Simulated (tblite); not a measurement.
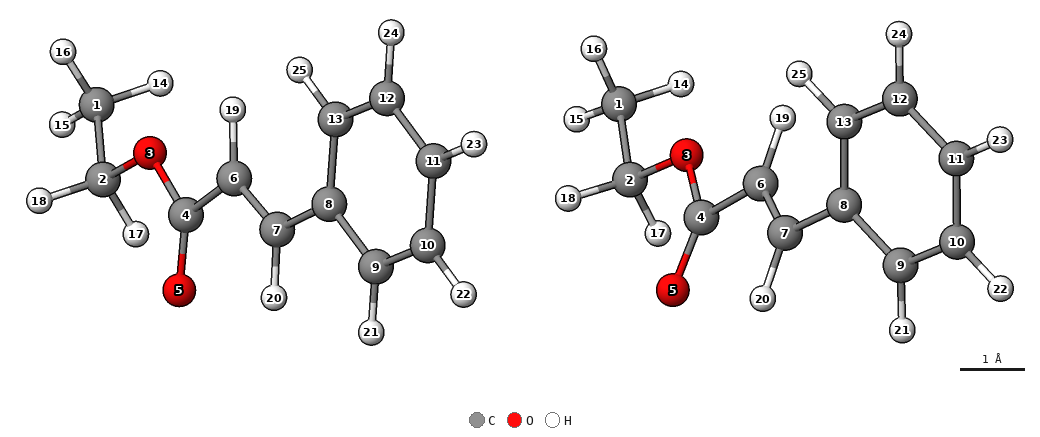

Two geometries of C₁₁H₁₂O₂, drawn at one scale. One is the start of a relaxation, the other its converged end. Style: ball-and-stick. Shown from a free direction.

Level of theory: GFN2-xTB geometry optimisation, gas phase (tblite 0.8.0). 

### Which of the two is the end point?

The left one is the relaxed one. Over 103 geometry steps the energy falls by 3.11 kcal/mol. The largest move after the best rigid fit is that of H20, 0.61 Å. Largest moves by element: H 0.61 Å, O 0.49 Å, C 0.23 Å. Near-neighbour distances that change, for instance: C9–C10 1.407 → 1.381 Å, O3–C4 1.362 → 1.343 Å, C7–C8 1.466 → 1.449 Å, C13–H25 1.095 → 1.079 Å. Bond angles that change, for instance: C6–C7–C8 123.7° → 127.4°, C6–C7–H20 119.9° → 116.7°, C1–C2–H17 108.5° → 111.5°. Among other motions, torsion angles change about C7–C8 by about 30°, C2–O3 by about 25°. Cost: 0.99 s on 2 threads of AMD EPYC 9R14 (shared host).
